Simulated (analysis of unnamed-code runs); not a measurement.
# Potential alignment for B_C in SiC, charge −1

B on a C site in SiC (F4̄3m), in a supercell of 54 atoms by PBEsol in SIESTA. The plot shows how the electrostatic potential at each atom differs from that in the perfect host once the defect carries the charge −1, beside the potential of a point charge in the host's dielectric, repeated with the cell.

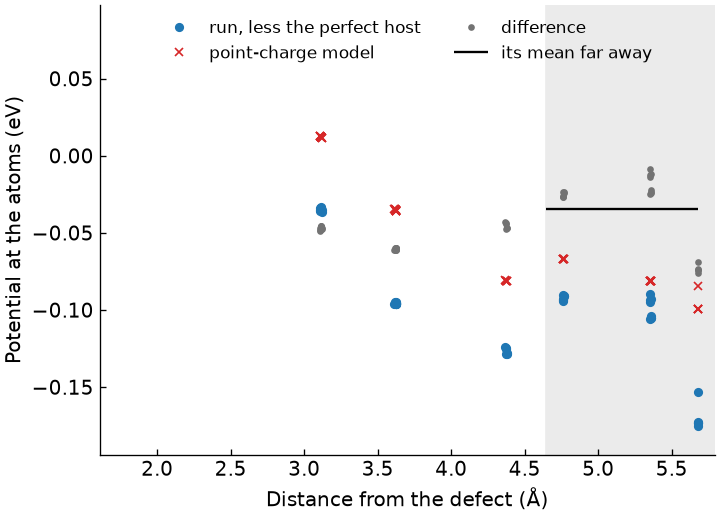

Near the defect the model needn't fit, since the charge is spread out and the atoms there have moved; far away the two should differ by a constant alone. The shaded range begins at 4.6 Å, the radius of the largest sphere that fits into the cell around the defect. Over the 19 atoms there the difference averages −0.035 eV, with a spread of 0.024 eV. The correction to the formation energy is the model's energy plus the charge times that shift: 0.241 + (−1) × (−0.035) = 0.276 eV. The marks of four atoms near the defect lie partly outside the plot.

Unless a measurement is named, the values are calculated.

Wall times in the study that this comes from, which may hold more runs than are used here, all on 1 thread of Intel Xeon 6975P-C (Granite Rapids), shared host:

| program | run | level | formula | atoms | charge | k-mesh | cutoff | basis | runs | wall time |
| --- | --- | --- | --- | --- | --- | --- | --- | --- | --- | --- |
| Quantum ESPRESSO's pw.x | SCF | PBEsol | SiC | 2 | 0 | 12×12×12 | 1115.7 eV | – | 1 | 40 s |
| Quantum ESPRESSO's pw.x and pp.x | SCF and post-processing | PBEsol | SiC | 54 | 0 | 2×2×2 | 1115.7 eV | – | 1 | 11 min |
| Quantum ESPRESSO's pw.x and pp.x | SCF and post-processing | PBEsol | Si27BC26 | 54 | -1 | 2×2×2 | 1115.7 eV | – | 1 | 20 min |
| Quantum ESPRESSO's pw.x and pp.x | SCF and post-processing | PBEsol | Si27BC26 | 54 | +1 | 2×2×2 | 1115.7 eV | – | 1 | 22 min |
| Quantum ESPRESSO's pw.x and pp.x | SCF and post-processing | PBEsol, spin-polarised | Si27BC26 | 54 | 0 | 2×2×2 | 1115.7 eV | – | 1 | 47 min |
| Quantum ESPRESSO's pw.x and pp.x | SCF and post-processing | PBEsol, spin-polarised | Si27BC26 | 54 | +1 | 2×2×2 | 1115.7 eV | – | 1 | 46 min |
